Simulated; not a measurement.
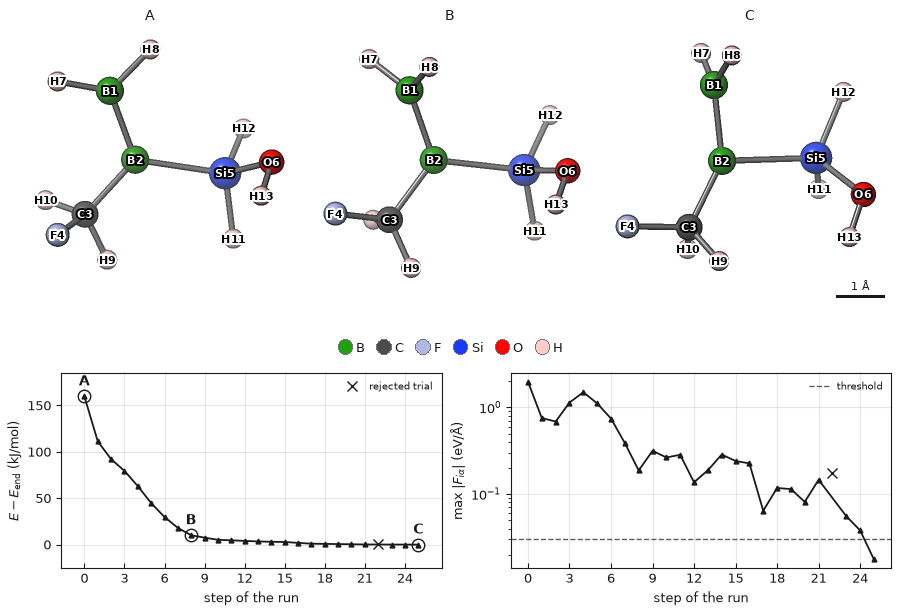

Frames of a relaxation of CH₇B₂FOSi (coarse preliminary run), marked on the history of the run. A ball-and-stick model, seen at a tilt.

The start comes from a force field.

Theory: RKS PBE-D4/def2-SVP. Set-up: force threshold 0.03 eV/Å; at most 200 steps.

Q: What happens along the run?

A: The atom that moves furthest after the best rigid fit is H7 (1.88 Å). Largest moves by element: H 1.88 Å, O 0.76 Å, F 0.67 Å, C 0.59 Å, Si 0.37 Å, B 0.33 Å. Among the contacts that change: B2–Si5 1.956 → 2.072 Å, B1–H7 1.151 → 1.223 Å, Si5–H12 1.429 → 1.499 Å, Si5–H11 1.454 → 1.514 Å. Bond angles that change, for instance: B1–B2–C3 118.1° → 146.2°, B1–B2–Si5 121.2° → 95.4°, Si5–O6–H13 107.4° → 114.9°. Among other motions, groups turn about B1–B2 by about 90°, B2–Si5 by about 60°, B2–C3 by about 55°. The energy falls by 159.7 kJ/mol in 24 accepted moves (25 points after the start). The largest force component goes from 2 to 0.018 eV/Å. The line search rejected the trial step at point 22 of the run, counted from 0. From step 0 to 8: H8 moves most (1.09 Å), energy −149.7 kJ/mol. From step 8 to 25: H atoms move most (1.02 Å), energy −10.1 kJ/mol.

```json
{"step": "0", "E − E(0), kJ/mol": "0.00", "largest force component, eV/Å": "1.9866", "note": ""}
{"step": "1", "E − E(0), kJ/mol": "-48.36", "largest force component, eV/Å": "0.7553", "note": ""}
{"step": "2", "E − E(0), kJ/mol": "-67.64", "largest force component, eV/Å": "0.6876", "note": ""}
{"step": "3", "E − E(0), kJ/mol": "-80.24", "largest force component, eV/Å": "1.1397", "note": ""}
{"step": "4", "E − E(0), kJ/mol": "-96.68", "largest force component, eV/Å": "1.4980", "note": ""}
{"step": "5", "E − E(0), kJ/mol": "-114.98", "largest force component, eV/Å": "1.1147", "note": ""}
{"step": "6", "E − E(0), kJ/mol": "-130.02", "largest force component, eV/Å": "0.7451", "note": ""}
{"step": "7", "E − E(0), kJ/mol": "-141.71", "largest force component, eV/Å": "0.3889", "note": ""}
{"step": "8", "E − E(0), kJ/mol": "-149.67", "largest force component, eV/Å": "0.1875", "note": ""}
{"step": "9", "E − E(0), kJ/mol": "-152.23", "largest force component, eV/Å": "0.3158", "note": ""}
{"step": "10", "E − E(0), kJ/mol": "-154.54", "largest force component, eV/Å": "0.2649", "note": ""}
{"step": "11", "E − E(0), kJ/mol": "-155.11", "largest force component, eV/Å": "0.2839", "note": ""}
{"step": "12", "E − E(0), kJ/mol": "-155.70", "largest force component, eV/Å": "0.1368", "note": ""}
{"step": "13", "E − E(0), kJ/mol": "-156.31", "largest force component, eV/Å": "0.1883", "note": ""}
{"step": "14", "E − E(0), kJ/mol": "-156.66", "largest force component, eV/Å": "0.2860", "note": ""}
{"step": "15", "E − E(0), kJ/mol": "-156.89", "largest force component, eV/Å": "0.2410", "note": ""}
{"step": "16", "E − E(0), kJ/mol": "-157.87", "largest force component, eV/Å": "0.2264", "note": ""}
{"step": "17", "E − E(0), kJ/mol": "-158.73", "largest force component, eV/Å": "0.0643", "note": ""}
{"step": "18", "E − E(0), kJ/mol": "-158.95", "largest force component, eV/Å": "0.1175", "note": ""}
{"step": "19", "E − E(0), kJ/mol": "-159.14", "largest force component, eV/Å": "0.1142", "note": ""}
{"step": "20", "E − E(0), kJ/mol": "-159.34", "largest force component, eV/Å": "0.0813", "note": ""}
{"step": "21", "E − E(0), kJ/mol": "-159.56", "largest force component, eV/Å": "0.1463", "note": ""}
{"step": "22", "E − E(0), kJ/mol": "-159.49", "largest force component, eV/Å": "0.1754", "note": "rejected"}
{"step": "23", "E − E(0), kJ/mol": "-159.67", "largest force component, eV/Å": "0.0556", "note": ""}
{"step": "24", "E − E(0), kJ/mol": "-159.68", "largest force component, eV/Å": "0.0381", "note": ""}
{"step": "25", "E − E(0), kJ/mol": "-159.74", "largest force component, eV/Å": "0.0176", "note": ""}
```

Cost: the run behind this (13 atoms in its input) took 48 s of wall time on 4 threads of Arm Neoverse V1. Launch command: `dft run in.yaml --threads 4 --pin off --events-out ev --progress --plain --max-ram 10444MiB`. The host was shared, so the time is rough. The program was a development build.
